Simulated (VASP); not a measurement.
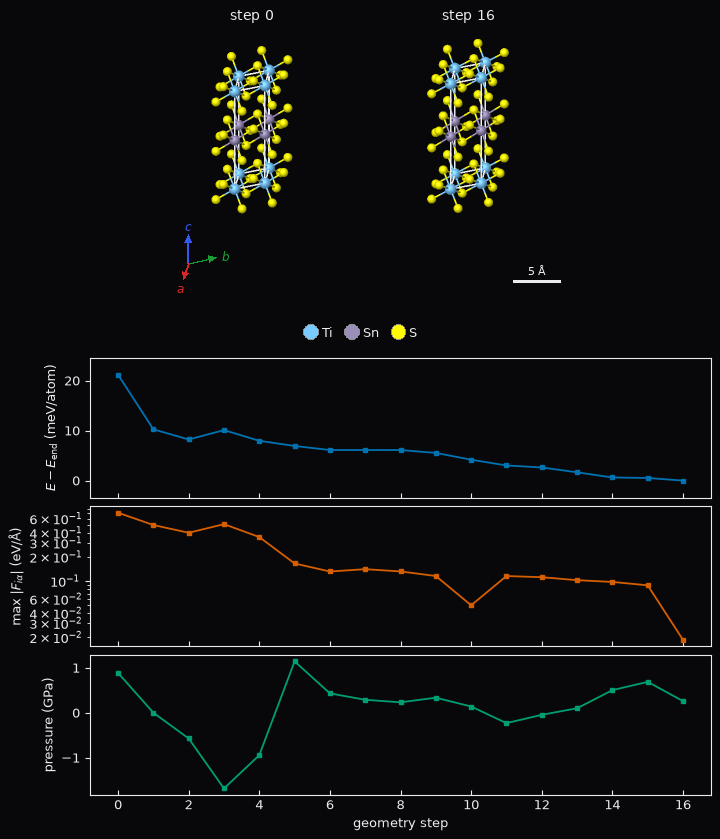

First and last geometry of a relaxation of a crystal of TiSnS$_{4}$ (a generated structure, set up in P-3m1), with the history of the run. A ball-and-stick model of the cell of the calculation, seen from a free direction.

The run lets cell and atoms move.

These are results of VASP, Kohn-Sham DFT of a periodic cell, PBE, VASP PAW PBE potentials, recommended, not measurements.

Input file:
```
PREC = Normal
ENCUT = 520
EDIFF = 1E-4
ISMEAR = 0
SIGMA = 0.15
LREAL = False
LASPH = True
NELM = 60
ALGO = Fast
ISIF = 3
LWAVE = False
LCHARG = False
GGA = PE
IBRION = 2
NSW = 24
EDIFFG = -0.08
```

Run as
```bash
cat potpaw_PBE.64/Ti_sv/POTCAR potpaw_PBE.64/Sn_d/POTCAR potpaw_PBE.64/S/POTCAR > POTCAR
mpirun -np 1 vasp_std > vasp.out
```

> What do the curves and the structures tell?

It converged. The largest moves relative to the cell, 0.19 Å, are those of S atoms. Ti and Sn stay in place. The drawn cell changes as follows: a = b 3.540 → 3.574 Å (+1.0 %), c 11.900 → 12.843 Å (+7.9 %); the volume changes by +10.0 %. Among the contacts that change: S–Sn 2.528 → 2.563 Å, S–Ti 2.493 → 2.466 Å. Bond angles that change, for instance: S–Ti–S 89.5° → 87.1°, Ti–S–Ti 90.5° → 92.9°, S–Ti–S 90.5° → 92.9°. The space group stays P-3m1 (No. 164). After 16 geometry steps the energy has fallen by 21.2 meV per atom. Largest force component: 0.71 eV/Å at the start, 0.019 eV/Å at the end. The pressure goes from 0.89 to 0.26 GPa. The volume changes by over a tenth within one run on a fixed set of plane waves, so the end point should be relaxed again from the new cell.

```
step  E − E(0), meV/atom  largest force component, eV/Å  pressure, GPa  volume, Å³/atom
   0                0.00                         0.7114           0.89           21.524
   1              -10.93                         0.5002           0.00           21.898
   2              -12.96                         0.4005          -0.57           22.080
   3              -11.09                         0.5128          -1.68           22.446
   4              -13.22                         0.3542          -0.94           22.177
   5              -14.26                         0.1661           1.15           21.869
   6              -15.07                         0.1319           0.43           21.993
   7              -15.07                         0.1411           0.29           22.001
   8              -15.07                         0.1322           0.23           21.997
   9              -15.65                         0.1160           0.34           22.088
  10              -17.01                         0.0501           0.14           22.362
  11              -18.16                         0.1158          -0.23           22.914
  12              -18.56                         0.1120          -0.04           22.956
  13              -19.53                         0.1029           0.10           23.082
  14              -20.56                         0.0978           0.50           23.328
  15              -20.66                         0.0888           0.69           23.420
  16              -21.19                         0.0186           0.26           23.683
```

Limits of the set-up: without a dispersion correction the spacing of layers or molecules that only dispersion holds together is unreliable.

The PBE cell relaxation behind this (6 atoms in its input) took 2.2 min of wall time on one MPI rank of Intel Xeon 6975P-C (Granite Rapids). The host was shared with other jobs, which can slow a run.
